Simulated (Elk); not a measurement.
# Run report: Cr, single-point calculation

The run: single-point calculation of Cr (Im-3m, 8 atoms in the cell). Method and program: DFT, PBE, all-electron APW+lo, core hole, Dirac cores, scalar-relativistic bands (Elk 11.2.3 (patched build)).

The structure was built on a prototype by a generator; it need not be a known phase. The run did not end well. It belongs to a series of runs on one base structure; here: hole of 1 electron in 1s of atom 1 (Cr).

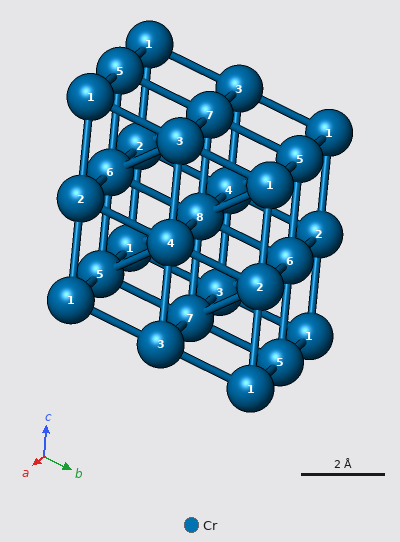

**Figure 1.** The input geometry (ball-and-stick view of the cell of the calculation, seen slightly off an axis; atoms are numbered from 1 in the order of the input). Near neighbours in the crystal (not all of them lie inside the picture): Cr has 8 Cr at 2.48 Å.

The input (elk.in):
```
tasks
  0

xctype
  20

rgkmax
  7.0

gmaxvr
  12.0

lmaxapw
  8

lmaxo
  6

lmaxi
  3

nrmtscf
  1.5

nempty
  12

epspot
  1e-06

epsengy
  1e-05

maxscl
  120

lradstp
  4

swidth
  0.003

reducebf
  0.5

spinpol
  .true.

sppath
  './'

avec
  -5.41463588625 5.41463588625 5.41463588625
  5.41463588625 -5.41463588625 5.41463588625
  5.41463588625 5.41463588625 -5.41463588625

atoms
  2
  'Cr_h1.in'
  1
  0.000000000000 0.000000000000 0.000000000000   0.000 0.000 -0.500
  'Cr.in'
  7
  0.000000000000 0.000000000000 0.500000000000   0.000 0.000 -0.500
  0.000000000000 0.500000000000 0.000000000000   0.000 0.000 -0.500
  0.000000000000 0.500000000000 0.500000000000   0.000 0.000 -0.500
  0.500000000000 0.000000000000 0.000000000000   0.000 0.000 -0.500
  0.500000000000 0.000000000000 0.500000000000   0.000 0.000 -0.500
  0.500000000000 0.500000000000 0.000000000000   0.000 0.000 -0.500
  0.500000000000 0.500000000000 0.500000000000   0.000 0.000 -0.500

ngridk
  6 6 6
```

Machine: 2 threads of Intel Xeon (Sapphire Rapids), 64 GiB of memory available, shared host.

Launch command:
```bash
OMP_NUM_THREADS=2 elk
```

INFO.OUT (set-up, first and last loops):
```
┌─────────────────────────┐
│ Elk code version 11.2.3 │
└─────────────────────────┘

All units are atomic (Hartree, Bohr, etc.)

┌─────────────────────────────────────────────────┐
│ Ground-state run starting from atomic densities │
└─────────────────────────────────────────────────┘

Lattice vectors :
  -5.414635886       5.414635886       5.414635886
   5.414635886      -5.414635886       5.414635886
   5.414635886       5.414635886      -5.414635886

Reciprocal lattice vectors :
 -0.7049393871E-17  0.5802038622      0.5802038622
  0.5802038622     -0.7049393871E-17  0.5802038622
  0.5802038622      0.5802038622     -0.7049393871E-17

Unit cell volume      :    634.9912826
Brillouin zone volume :   0.3906356201

Muffin-tin inner radius fraction :   0.1000000000E-01

Nuclei treated as point charges

Species : 1 (Cr_h1)
 parameters loaded from : Cr_h1.in
 name : chromium
 nuclear charge    :   -24.00000000
 electronic charge :    24.00000000
 atomic mass :    94783.09202
 muffin-tin radius :    2.220000000
 number of radial points in muffin-tin :    749
 inner part over the whole radius :   0.9272566373E-02
 number on inner part of muffin-tin    :    529
 approximate nuclear radius :   0.6987106690E-04
 number of mesh points to nuclear radius :    262
 atomic positions (lattice), magnetic fields (Cartesian) :
  1 :   0.00000000  0.00000000  0.00000000    0.00000000  0.00000000 -0.50000000

Species : 2 (Cr)
 parameters loaded from : Cr.in
 name : chromium
 nuclear charge    :   -24.00000000
 electronic charge :    24.00000000
 atomic mass :    94783.09202
 muffin-tin radius :    2.220000000
 number of radial points in muffin-tin :    749
 inner part over the whole radius :   0.9272566373E-02
 number on inner part of muffin-tin    :    529
 approximate nuclear radius :   0.6987106690E-04
 number of mesh points to nuclear radius :    262
 atomic positions (lattice), magnetic fields (Cartesian) :
  1 :   0.00000000  0.00000000  0.50000000    0.00000000  0.00000000 -0.50000000
  2 :   0.00000000  0.50000000  0.00000000    0.00000000  0.00000000 -0.50000000
  3 :   0.00000000  0.50000000  0.50000000    0.00000000  0.00000000 -0.50000000
  4 :   0.50000000  0.00000000  0.00000000    0.00000000  0.00000000 -0.50000000
  5 :   0.50000000  0.00000000  0.50000000    0.00000000  0.00000000 -0.50000000
  6 :   0.50000000  0.50000000  0.00000000    0.00000000  0.00000000 -0.50000000
  7 :   0.50000000  0.50000000  0.50000000    0.00000000  0.00000000 -0.50000000

Total number of atoms per unit cell :    8
Total muffin-tin volume :    366.6380375
 ratio of muffin-tin to unit cell volume :   0.5773906628

Spin treatment :
 spin-polarised
 global magnetic field (Cartesian) :    0.000000000       0.000000000       0.000000000
 collinear magnetisation in z-direction

Number of Bravais lattice symmetries :   48
Number of crystal symmetries         :   48
Crystal has inversion symmetry
Real symmetric eigensolver will be used

k-point grid :      6     6     6
k-point offset :    0.000000000       0.000000000       0.000000000
k-point set is reduced with full crystal symmetry group
Total number of k-points :       16

Muffin-tin radius times maximum |G+k| :    7.000000000
 using average radius
Maximum |G+k| for APW functions       :    3.153153153
Maximum (1/2)|G+k|²                   :    4.971187404
Maximum |G| for potential and density :    12.00000000
Constant for pseudocharge density :    7
 order of it for each species :   14  14
 order of it for pair densities of each species (exact exchange by exxq0 0: 14) :   10  10
Radial integration step length :    4

G-vector grid sizes :     36    36    36
Number of G-vectors :    18533

Maximum angular momentum used for
 APW functions            :    8
 outer part of muffin-tin :    6
 inner part of muffin-tin :    3

Total nuclear charge    :   -192.0000000
Total core charge       :    79.00000000
Total valence charge    :    113.0000000
Total excess charge     :    0.000000000
Total electronic charge :    192.0000000

Effective Wigner radius, rₛ :   0.9242567729

Number of empty states         :     96
Total number of valence states :    306
Total number of core states    :     80

Third-order local-orbitals added for an l without core states : T
Total number of local-orbitals :    184

Exchange-correlation functional :     20     0     0
 Perdew-Burke-Ernzerhof, Phys. Rev. Lett. 77, 3865 (1996)
 gradient requirement :    1
 generalised gradient approximation (GGA)

Smearing type :    3
 Fermi-Dirac
Smearing width :   0.3000000000E-02
Effective electronic temperature (K) :    947.3250744

Mixing type :    3
 Broyden mixing, J. Phys. A: Math. Gen. 17, L317 (1984)

Kohn-Sham potential initialised from atomic data

┌──────────────────────────────┐
│ Self-consistent loop started │
└──────────────────────────────┘

┌─────────────────┐
│ Loop number : 1 │
└─────────────────┘

Energies :
 Fermi                       :     0.35006262663386
 sum of occupied eigenvalues :     -4691.8814561324
 electron kinetic            :      8234.2975580165
 core electron kinetic       :      7461.2646615312
 Coulomb                     :     -16041.781477571
 Coulomb potential           :     -12494.178445026
 nuclear-nuclear             :     -1548.5425122117
 electron-nuclear            :     -16552.113257432
 Hartree                     :      2058.8742920731
 Madelung                    :     -9794.6922550579
 xc potential                :     -431.74811321868
 xc effective B-field        :    -0.82917132319145E-01
 external B-field            :      0.0000000000000
 exchange                    :     -370.89240318859
 correlation                 :     -8.8328474131650
 electron entropic           :    -0.74359832094874E-02
 total energy                :     -8187.2166061393
 (external B-field energy excluded from total)

Density of states at Fermi energy :    256.3067748
 (states/Hartree/unit cell)

Estimated indirect band gap :   0.9186172271E-03
 from k-point 6 to k-point 15
Estimated direct band gap   :   0.3363965595E-02
 at k-point 6

Charges :
 core                        :    79.00000000
 valence                     :    113.0000000
 interstitial                :    14.73882140
 muffin-tins (core leakage)
  species : 1 (Cr_h1)
   atom 1                    :    22.20500263     ( -0.6762342597E-06)
  species : 2 (Cr)
   atom 1                    :    22.13658609     ( -0.7512165450E-06)
   atom 2                    :    22.13658609     ( -0.7512165450E-06)
   atom 3                    :    22.16994387     ( -0.7512169198E-06)
   atom 4                    :    22.13658609     ( -0.7512165450E-06)
   atom 5                    :    22.16994387     ( -0.7512169198E-06)
   atom 6                    :    22.16994387     ( -0.7512169198E-06)
   atom 7                    :    22.13658609     ( -0.7512165450E-06)
 total in muffin-tins        :    177.2611786
 total calculated charge     :    191.9998400
 total charge                :    192.0000000
 error                       :   0.1599768650E-03

Moments :
 interstitial                :  -0.2126741171
 muffin-tins
  species : 1 (Cr_h1)
   atom 1                    :    1.094537512
  species : 2 (Cr)
   atom 1                    :   0.6222587558
   atom 2                    :   0.6222587558
   atom 3                    :   0.5848408012
   atom 4                    :   0.6222587558
   atom 5                    :   0.5848408012
   atom 6                    :   0.5848408012
   atom 7                    :   0.6222587558
 total in muffin-tins        :    5.338094939
 total moment                :    5.125420822

┌─────────────────┐
│ Loop number : 2 │
└─────────────────┘

Energies :
 Fermi                       :     0.34896594716457
 sum of occupied eigenvalues :     -4692.3952524637
 electron kinetic            :      8233.5029903732
 core electron kinetic       :      7460.4161244787
 Coulomb                     :     -16042.986259920
 Coulomb potential           :     -12493.817261211
 nuclear-nuclear             :     -1548.5425122117
 electron-nuclear            :     -16554.910100349
 Hartree                     :      2060.4663526410
 Madelung                    :     -9796.0776293141
 xc potential                :     -431.88620448589
 xc effective B-field        :    -0.83953584827225E-01
 external B-field            :      0.0000000000000
 exchange                    :     -370.99947177198
 correlation                 :     -8.8320825081066
 electron entropic           :    -0.75055988314826E-02
 total energy                :     -8189.3223294252
 (external B-field energy excluded from total)

Density of states at Fermi energy :    259.0579809
 (states/Hartree/unit cell)

Estimated indirect band gap :   0.1082446807E-02
 from k-point 13 to k-point 15
Estimated direct band gap   :   0.3274738318E-02
 at k-point 6

Charges :
 core                        :    79.00000000
 valence                     :    113.0000000
 interstitial                :    14.67209131
 muffin-tins (core leakage)
  species : 1 (Cr_h1)
   atom 1                    :    22.25220444     ( -0.6762346665E-06)
  species : 2 (Cr)
   atom 1                    :    22.14142876     ( -0.7512176605E-06)
   atom 2                    :    22.14142876     ( -0.7512176605E-06)
   atom 3                    :    22.16999640     ( -0.7512175557E-06)
   atom 4                    :    22.14142876     ( -0.7512176605E-06)
   atom 5                    :    22.16999640     ( -0.7512175557E-06)
   atom 6                    :    22.16999640     ( -0.7512175557E-06)
   atom 7                    :    22.14142876     ( -0.7512176605E-06)
 total in muffin-tins        :    177.3279087
 total calculated charge     :    191.9998300
 total charge                :    192.0000000
 error                       :   0.1700203912E-03

Moments :
 interstitial                :  -0.2138496231
 muffin-tins
  species : 1 (Cr_h1)
   atom 1                    :    1.112809799
  species : 2 (Cr)
   atom 1                    :   0.6245115763
   atom 2                    :   0.6245115763
   atom 3                    :   0.5835938437
   atom 4                    :   0.6245115763
   atom 5                    :   0.5835938437
   atom 6                    :   0.5835938437
   atom 7                    :   0.6245115763
 total in muffin-tins        :    5.361637635
 total moment                :    5.147788012

RMS change in Kohn-Sham potential (target) :    4.361581314     (  0.1000000000E-05)
Absolute change in total energy (target)   :    2.105723286     (  0.1000000000E-04)

[... loops left out ...]

┌──────────────────┐
│ Loop number : 35 │
└──────────────────┘

Energies :
 Fermi                       :     0.39909896145556
 sum of occupied eigenvalues :     -4693.0159296512
 electron kinetic            :      8278.8069787304
 core electron kinetic       :      7459.2831179289
 Coulomb                     :     -16081.284086178
 Coulomb potential           :     -12474.099489616
 nuclear-nuclear             :     -1548.5425122117
 electron-nuclear            :     -16652.479284107
 Hartree                     :      2119.7377101414
 Madelung                    :     -9844.2343413695
 xc potential                :     -497.72341204152
 xc effective B-field        :    -0.72946931225439E-05
 external B-field            :      0.0000000000000
 exchange                    :     -374.87593102709
 correlation                 :     -8.8058986994258
 electron entropic           :    -0.55010407350840E-02
 total energy                :     -8186.1644382144
 (external B-field energy excluded from total)

Density of states at Fermi energy :    177.7151713
 (states/Hartree/unit cell)

Estimated indirect band gap :   0.3960753185E-03
 from k-point 15 to k-point 14
Estimated direct band gap   :   0.5325056478E-02
 at k-point 13

Charges :
 core                        :    79.00000000
 valence                     :    113.0000000
 interstitial                :    11.98217888
 muffin-tins (core leakage)
  species : 1 (Cr_h1)
   atom 1                    :    22.65208951     ( -0.6762379154E-06)
  species : 2 (Cr)
   atom 1                    :    22.47402105     ( -0.7512306048E-06)
   atom 2                    :    22.47402105     ( -0.7512306048E-06)
   atom 3                    :    22.48988247     ( -0.7512307860E-06)
   atom 4                    :    22.47402105     ( -0.7512306048E-06)
   atom 5                    :    22.48988247     ( -0.7512307860E-06)
   atom 6                    :    22.48988247     ( -0.7512307860E-06)
   atom 7                    :    22.47402105     ( -0.7512306048E-06)
 total in muffin-tins        :    180.0178211
 total calculated charge     :    191.9993040
 total charge                :    192.0000000
 error                       :   0.6959597790E-03

Moments :
 interstitial                :   0.6566541339E-03
 muffin-tins
  species : 1 (Cr_h1)
   atom 1                    :  -0.1343469238E-01
  species : 2 (Cr)
   atom 1                    :   0.5668941409E-02
   atom 2                    :   0.5668941409E-02
   atom 3                    :  -0.4086880813E-02
   atom 4                    :   0.5668941409E-02
   atom 5                    :  -0.4086880813E-02
   atom 6                    :  -0.4086880813E-02
   atom 7                    :   0.5668941409E-02
 total in muffin-tins        :  -0.3019569185E-02
 total moment                :  -0.2362915051E-02

RMS change in Kohn-Sham potential (target) :   0.4004532529E-05 (  0.1000000000E-05)
Absolute change in total energy (target)   :   0.2373105481E-03 (  0.1000000000E-04)

┌──────────────────┐
│ Loop number : 36 │
└──────────────────┘
```

File EVALCORE.OUT:
```
Species :    1 (Cr_h1), atom :    1
 n =  1, l =  0, k =  1 :   -225.4086107
 n =  2, l =  0, k =  1 :   -25.98890859
 n =  2, l =  1, k =  1 :   -22.72239417
 n =  2, l =  1, k =  2 :   -22.35562864

Species :    2 (Cr), atom :    1
 n =  1, l =  0, k =  1 :   -215.6054758
 n =  2, l =  0, k =  1 :   -24.06508530
 n =  2, l =  1, k =  1 :   -20.36298358
 n =  2, l =  1, k =  2 :   -20.04535042

Species :    2 (Cr), atom :    2
 n =  1, l =  0, k =  1 :   -215.6054758
 n =  2, l =  0, k =  1 :   -24.06508530
 n =  2, l =  1, k =  1 :   -20.36298358
 n =  2, l =  1, k =  2 :   -20.04535042

Species :    2 (Cr), atom :    3
 n =  1, l =  0, k =  1 :   -215.6029697
 n =  2, l =  0, k =  1 :   -24.06212259
 n =  2, l =  1, k =  1 :   -20.36007043
 n =  2, l =  1, k =  2 :   -20.04243366

Species :    2 (Cr), atom :    4
 n =  1, l =  0, k =  1 :   -215.6054758
 n =  2, l =  0, k =  1 :   -24.06508530
 n =  2, l =  1, k =  1 :   -20.36298358
 n =  2, l =  1, k =  2 :   -20.04535042

Species :    2 (Cr), atom :    5
 n =  1, l =  0, k =  1 :   -215.6029697
 n =  2, l =  0, k =  1 :   -24.06212259
 n =  2, l =  1, k =  1 :   -20.36007043
 n =  2, l =  1, k =  2 :   -20.04243366

Species :    2 (Cr), atom :    6
 n =  1, l =  0, k =  1 :   -215.6029697
 n =  2, l =  0, k =  1 :   -24.06212259
 n =  2, l =  1, k =  1 :   -20.36007043
 n =  2, l =  1, k =  2 :   -20.04243366

Species :    2 (Cr), atom :    7
 n =  1, l =  0, k =  1 :   -215.6054758
 n =  2, l =  0, k =  1 :   -24.06508530
 n =  2, l =  1, k =  1 :   -20.36298358
 n =  2, l =  1, k =  2 :   -20.04535042
```

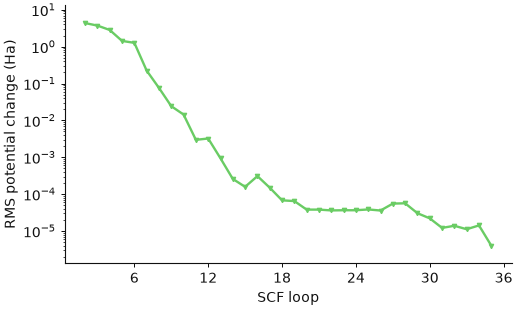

**Figure 2.** Convergence of the self-consistent field: RMS potential change against the SCF loop. The run ended after 35 loops.

Outcome:

| quantity | value |
| --- | --- |
| outcome | stopped at the time limit |
| space group (tolerance 0.01 Å) | Im-3m (229) |
| wall time | 20 min (CPU time 37 min) |
| peak memory | 0.25 GiB |

What went wrong:

The run was cut off by its time limit, so the output is incomplete.
